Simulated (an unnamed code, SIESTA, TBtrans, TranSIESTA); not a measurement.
**Transport through 4 layers of LiF(001) between Al(100) leads (relaxed at zero bias, lead layers held)**

Aim: how much does the transmission of 4 layers of LiF(001) between Al(100) leads (relaxed at zero bias, lead layers held) hang on the level of theory, and what does each level cost? The current runs along the third cell vector; the first and last atoms are layers of the leads.

Method: PBE, numerical atomic orbitals (DZP), PseudoDojo norm-conserving files converted to PSML; other levels are named step by step, in the first sound run; inputs show where later runs differ, in SIESTA 5.4.2, the unnamed code, TranSIESTA 5.4.2 and TBtrans 5.4.2.

**1. Set-up**

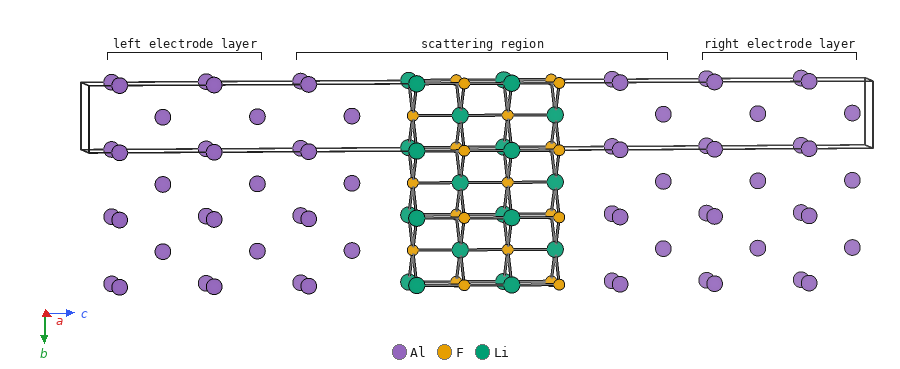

Start, viewed from the side, with the c axis across the page; aluminium purple, fluorine orange, lithium teal. 1×3×1 cells are drawn. Some periodic images of atoms are drawn too.

The cell holds 20 atoms: 12 Al, 4 F and 4 Li. Its edges and angles: a = 2.857 Å, b = 2.857 Å, c = 33.510 Å, α = 90.0°, β = 90.0°, γ = 90.0°. Regions: left electrode layer, 4 atoms (4 Al); scattering region, 12 atoms (4 Al, 4 F and 4 Li); right electrode layer, 4 atoms (4 Al). The structure's axis is c.

**2. Relaxing the channel**

Contact distances set the coupling to the leads, so they are relaxed before any transport step; the lead layers are held so that they stay copies of the electrode cell.

RELAX.fdf

```
SystemLabel RELAX
NumberOfAtoms 20
NumberOfSpecies 3
%block ChemicalSpeciesLabel
  1 13 Al
  2 9 F
  3 3 Li
%endblock ChemicalSpeciesLabel
LatticeConstant 1.0 Ang
%block LatticeVectors
  2.856711 0.000000 0.000000
  0.000000 2.856711 0.000000
  0.000000 0.000000 33.510000
%endblock LatticeVectors
AtomicCoordinatesFormat Ang
%block AtomicCoordinatesAndAtomicSpecies
  0.000000 0.000000 1.010000 1
  1.428356 1.428356 3.030000 1
  0.000000 0.000000 5.050000 1
  1.428356 1.428356 7.070000 1
  0.000000 0.000000 9.090000 1
  1.428356 1.428356 11.110000 1
  1.428356 1.428356 13.710000 2
  0.000000 0.000000 13.710000 3
  0.000000 0.000000 15.740000 2
  1.428356 1.428356 15.740000 3
  1.428356 1.428356 17.770000 2
  0.000000 0.000000 17.770000 3
  0.000000 0.000000 19.800000 2
  1.428356 1.428356 19.800000 3
  0.000000 0.000000 22.400000 1
  1.428356 1.428356 24.420000 1
  0.000000 0.000000 26.440000 1
  1.428356 1.428356 28.460000 1
  0.000000 0.000000 30.480000 1
  1.428356 1.428356 32.500000 1
%endblock AtomicCoordinatesAndAtomicSpecies
XC.Functional GGA
XC.Authors PBE
PAO.BasisSize DZP
PAO.EnergyShift 0.01 Ry
PAO.SplitNorm 0.15
Mesh.Cutoff 300 Ry
ElectronicTemperature 800 K
Spin non-polarized
MaxSCFIterations 100
SCF.MustConverge false
SCF.DM.Tolerance 0.0002
SCF.H.Tolerance 0.002 eV
SCF.Mixer.Method Pulay
SCF.Mixer.Weight 0.05
SCF.Mixer.History 10
WriteMullikenPop 1
PAO.Polarization.NonPerturbative true
%block kgrid.MonkhorstPack
  10 0 0 0.0
  0 10 0 0.0
  0 0 2 0.0
%endblock kgrid.MonkhorstPack
Diag.ParallelOverK true
MD.TypeOfRun Broyden
MD.Steps 40
MD.MaxForceTol 0.05 eV/Ang
MD.MaxDispl 0.15 Ang
Geometry.Must.Converge false
WriteForces true
WriteMDXmol true
%block Geometry.Constraints
  atom [1 -- 4]
  atom [17 -- 20]
%endblock Geometry.Constraints
```

On the command line:

```console
$ OMP_NUM_THREADS=1 mpirun -n 4 siesta RELAX.fdf > relax.out
```

Log:

```text
[set-up: chosen lines alone; mixer, timer, moment and ruler lines and repeats of a warning are left out throughout]
                           *  WELCOME TO SIESTA  *
reinit: Reading from file RELAX.fdf
reinit: System Label: RELAX
Semicore shell(s) with  2 electrons included in the valence for Li
%block PAO.Basis                 # Define Basis set
# WARNING: This information might be incomplete!
Al                    3                    # Species label, number of l-shells
 n=3   0   2                         # n, l, Nzeta
   6.130      4.449
   1.000      1.000
 n=3   1   2                         # n, l, Nzeta
   7.969      5.883
   1.000      1.000
 n=3   2   1                         # n, l, Nzeta
   7.969
   1.000
F                     3                    # Species label, number of l-shells
 n=2   0   2                         # n, l, Nzeta
   3.215      2.050
   1.000      1.000
 n=2   1   2                         # n, l, Nzeta
   3.929      2.489
   1.000      1.000
 n=3   2   1                         # n, l, Nzeta
   3.929
   1.000
Li                    3                    # Species label, number of l-shells
 n=1   0   1                         # n, l, Nzeta
   2.447
   1.000
 n=2   0   2                         # n, l, Nzeta
   8.986      6.783
   1.000      1.000
 n=2   1   1                         # n, l, Nzeta
   8.986
   1.000
%endblock PAO.Basis
siesta: System type = bulk
initatomlists: Number of atoms, orbitals, and projectors:     20   232   300
redata: Spin configuration                          = none
redata: Mesh Cutoff                                 =   300.0000 Ry
redata: Max. number of SCF Iter                     =      100
Total number of electrons:    76.000000
siesta: k-grid: Number of k-points = 116
  [ 1 -- 4 ]
  [ 17 -- 20 ]
                        Begin Broyden opt. move =      0
Attempting to read DM from file... Failed...
InitMesh: MESH = 30 x 30 x 360 = 324000
InitMesh: Mesh cutoff (required, used) =   300.000   304.798 Ry
[...]
iscf     Eharris(eV)        E_KS(eV)     FreeEng(eV)     dDmax    Ef(eV) dHmax(eV)
   scf:    1    -4185.015028    -4230.015128    -4230.099592  1.276671 -4.558587 18.665574
   scf:    2    -4189.386733    -4220.914533    -4220.990799  0.053558 -4.844661 29.967365
   scf:    3    -4220.350189    -4231.353235    -4231.439064  0.040913 -4.715291 13.638506
   scf:    4    -4233.937246    -4233.026962    -4233.111897  0.011304 -4.844986  7.020133
   scf:    5    -4233.638616    -4233.454689    -4233.542584  0.026189 -5.085890  1.991647
   scf:    6    -4233.533644    -4233.544921    -4233.632388  0.018103 -5.200969  0.861731
   scf:    7    -4233.547932    -4233.546460    -4233.633933  0.000177 -5.200268  0.810221
   scf:    8    -4233.566540    -4233.562333    -4233.649810  0.009183 -5.206179  0.371368
   scf:    9    -4233.564848    -4233.564427    -4233.651916  0.002984 -5.209363  0.328866
   scf:   10    -4233.547217    -4233.561499    -4233.649376  0.010943 -5.237918  0.791966
mix: Pulay -- inversion failed, > SVD [rank/size] 8 / 9
   scf:   11    -4233.570245    -4233.568632    -4233.656125  0.001792 -5.221971  0.209899
   scf:   12    -4233.564762    -4233.567378    -4233.654842  0.005518 -5.229402  0.351708
[... 61 or more further cycles, with the geometry moves between them ...]
   scf:   16    -4233.600137    -4233.600139    -4233.684341  0.000063 -5.240243  0.001407
SCF Convergence by DM+H criterion
max |DM_out - DM_in|         :     0.0000629754
max |H_out - H_in|      (eV) :     0.0014073145
SCF cycle converged after 16 iterations
[...]
siesta: E_KS(eV) =            -4233.6001
[...]
Max    0.062957    constrained
[...]
Begin Broyden opt. move =      5
[...]
InitMesh: MESH = 30 x 30 x 360 = 324000
InitMesh: Mesh cutoff (required, used) =   300.000   304.798 Ry
[...]
iscf     Eharris(eV)        E_KS(eV)     FreeEng(eV)     dDmax    Ef(eV) dHmax(eV)
   scf:    1    -4233.311813    -4233.514683    -4233.598820  0.004705 -5.264005  2.122670
   scf:    2    -3148.856332    -3873.686187    -3873.763021  0.187460 -4.829022165.689405
   scf:    3    -4235.560080    -4233.593865    -4233.677871  0.184589 -5.247280  0.828041
   scf:    4    -4233.602698    -4233.601299    -4233.685410  0.000719 -5.243245  0.127254
   scf:    5    -4233.600998    -4233.601309    -4233.685386  0.000274 -5.241309  0.119187
   scf:    6    -4233.601513    -4233.601505    -4233.685572  0.000153 -5.240739  0.025358
   scf:    7    -4233.601311    -4233.601462    -4233.685510  0.000206 -5.239171  0.052724
   scf:    8    -4233.601547    -4233.601531    -4233.685589  0.000135 -5.238273  0.009348
   scf:    9    -4233.601532    -4233.601532    -4233.685591  0.000009 -5.238263  0.006420
   scf:   10    -4233.601526    -4233.601531    -4233.685592  0.000054 -5.238170  0.003742
   scf:   11    -4233.601533    -4233.601532    -4233.685592  0.000012 -5.238145  0.000872
SCF Convergence by DM+H criterion
max |DM_out - DM_in|         :     0.0000121813
max |H_out - H_in|      (eV) :     0.0008721489
SCF cycle converged after 11 iterations
[...]
siesta: E_KS(eV) =            -4233.6015
[...]
Max    0.042540    constrained
[...]
outcoor: Relaxed atomic coordinates (Ang):
[...]
siesta: Final energy (eV):
siesta:  Band Struct. =   -1267.551172
siesta:       Kinetic =    2621.037993
siesta:       Hartree =   14442.751108
siesta:         Edftu =       0.000000
siesta:       Eso     =       0.000000
siesta:    Ext. field =       0.000000
siesta:         Exch. =   -1050.446172
siesta:         Corr. =     -95.030023
siesta:     Bulk bias =       0.000000
siesta:   Exch.-corr. =   -1145.476195
siesta:  Ion-electron =  -31501.717646
siesta:       Ion-ion =   11349.803208
siesta:       Ekinion =       0.000000
siesta: D3 dispersion =       0.000000
siesta:         Total =   -4233.601532
siesta:         Fermi =      -5.238145
siesta: Atomic forces (eV/Ang):
siesta:      1    0.000001    0.000001    0.016659
siesta:      2   -0.000009   -0.000009   -0.005258
siesta:      3    0.000001    0.000001   -0.044003
siesta:      4   -0.000000   -0.000000   -0.060220
siesta:      5    0.000000    0.000000    0.036062
siesta:      6    0.000000    0.000000    0.011267
siesta:      7    0.000001    0.000001    0.041705
siesta:      8    0.000000   -0.000000    0.025470
siesta:      9   -0.000001   -0.000001    0.042540
siesta:     10   -0.000000   -0.000000    0.030714
siesta:     11    0.000001    0.000001   -0.042526
siesta:     12   -0.000000   -0.000000   -0.030719
siesta:     13   -0.000001   -0.000000   -0.041717
siesta:     14   -0.000000   -0.000000   -0.025462
siesta:     15   -0.000000   -0.000000   -0.011293
siesta:     16    0.000000    0.000000   -0.036066
siesta:     17    0.000000    0.000000    0.060255
siesta:     18   -0.000001   -0.000001    0.044008
siesta:     19    0.000001    0.000001    0.005261
siesta:     20   -0.000001   -0.000001   -0.016668
siesta: ----------------------------------------
siesta:    Tot   -0.000008   -0.000008    0.000010
[...]
WARNING: BASIS_ENTHALPY and BASIS_HARRIS_ENTHALPY files are deprecated. They will be removed in future releases.
[...]
Mulliken Atomic Populations:
Atom #   charge [q] valence [e]  Species
     1     0.000875    2.999125  Al
     2     0.001884    2.998116  Al
     3     0.014054    2.985946  Al
     4     0.030966    2.969034  Al
     5    -0.066515    3.066515  Al
     6     0.072899    2.927101  Al
     7    -0.334691    7.334691  F
     8     0.292806    2.707194  Li
     9    -0.396377    7.396377  F
    10     0.384101    2.615899  Li
    11    -0.396377    7.396377  F
    12     0.384101    2.615899  Li
    13    -0.334692    7.334692  F
    14     0.292805    2.707195  Li
    15     0.072896    2.927104  Al
    16    -0.066512    3.066512  Al
    17     0.030967    2.969033  Al
    18     0.014053    2.985947  Al
    19     0.001885    2.998115  Al
    20     0.000875    2.999125  Al
--------------------
 Total    -0.000000
[...]
Job completed
Job completed
```

It took 6.4 min on 4 MPI ranks of Intel Xeon Platinum 8488C (Sapphire Rapids), shared host; peak memory 1.3 GiB.

Step by step:

```
step  energy less that of the first step (eV)
   1                                   0.0000
   2                                  -0.0022
   3                                  -0.0118
   4                                  -0.0177
   5                                  -0.0307
```

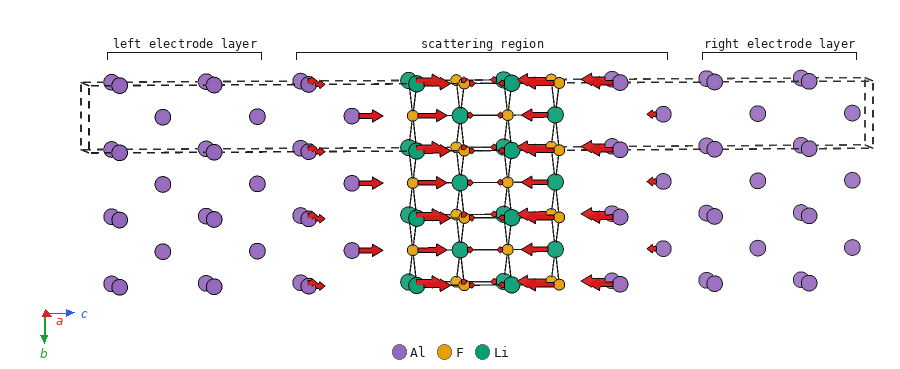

Displacements in the relaxation, exaggerated; the longest in the cell stands for 0.06 Å. 1×3×1 cells are drawn. Some periodic images of atoms are drawn too.

The atoms that moved most (Å):

```
atom     dx     dy      dz  length
  F7  0.000  0.000   0.065   0.065
 F13  0.000  0.000  -0.065   0.065
 Li8  0.000  0.000   0.059   0.059
Li14  0.000  0.000  -0.059   0.059
 Al6  0.000  0.000   0.054   0.054
Al15  0.000  0.000  -0.054   0.054
 Al5  0.000  0.000   0.022   0.022
Al16  0.000  0.000  -0.022   0.022
```

The relaxed structure:

```cif
data_structure
_symmetry_space_group_name_H-M 'P 1'
_symmetry_Int_Tables_number 1
_cell_length_a 2.8567
_cell_length_b 2.8567
_cell_length_c 33.5100
_cell_angle_alpha 90.000
_cell_angle_beta 90.000
_cell_angle_gamma 90.000
_cell_volume 273.47
loop_
_atom_site_label
_atom_site_type_symbol
_atom_site_fract_x
_atom_site_fract_y
_atom_site_fract_z
_atom_site_occupancy
Al1 Al 0.00000 0.00000 0.03014 1
Al2 Al 0.50000 0.50000 0.09042 1
Al3 Al 0.00000 0.00000 0.15070 1
Al4 Al 0.50000 0.50000 0.21098 1
Al5 Al 0.00000 0.00000 0.27191 1
Al6 Al 0.50000 0.50000 0.33314 1
F7 F 0.50000 0.50000 0.41107 1
Li8 Li 0.00000 0.00000 0.41090 1
F9 F 0.00000 0.00000 0.47012 1
Li10 Li 0.50000 0.50000 0.47014 1
F11 F 0.50000 0.50000 0.52988 1
Li12 Li 0.00000 0.00000 0.52986 1
F13 F 0.00000 0.00000 0.58893 1
Li14 Li 0.50000 0.50000 0.58910 1
Al15 Al 0.00000 0.00000 0.66686 1
Al16 Al 0.50000 0.50000 0.72809 1
Al17 Al 0.00000 0.00000 0.78902 1
Al18 Al 0.50000 0.50000 0.84930 1
Al19 Al 0.00000 0.00000 0.90958 1
Al20 Al 0.50000 0.50000 0.96986 1
```

Numbers from this step:

```yaml
free_energy: -4233.6856 eV
fermi_energy: -5.238 eV
orbitals: 232
largest_force_component_on_a_free_atom: 0.04254 eV/Å
geometry_steps: 6
```

The path lists 5 of the run's 6 geometries; the energy of the last one is missing from the table. From the first geometry to the last the energy changes by -0.0321 eV.

(Part 1 of 6 ends here.)

[Logs are printed without paths, hosts, clocks, repeated set-up lines and the standing remarks that a program may print on its own settings, such as how far it seeks lower states.]

[Hosts, paths, dates, database ids (printed as entryN), source tags and the programs' standing remarks are cut or masked in the printed files.]

[The hand estimate by Mott's formula is printed only where it lies within 25 % of the full integral.]
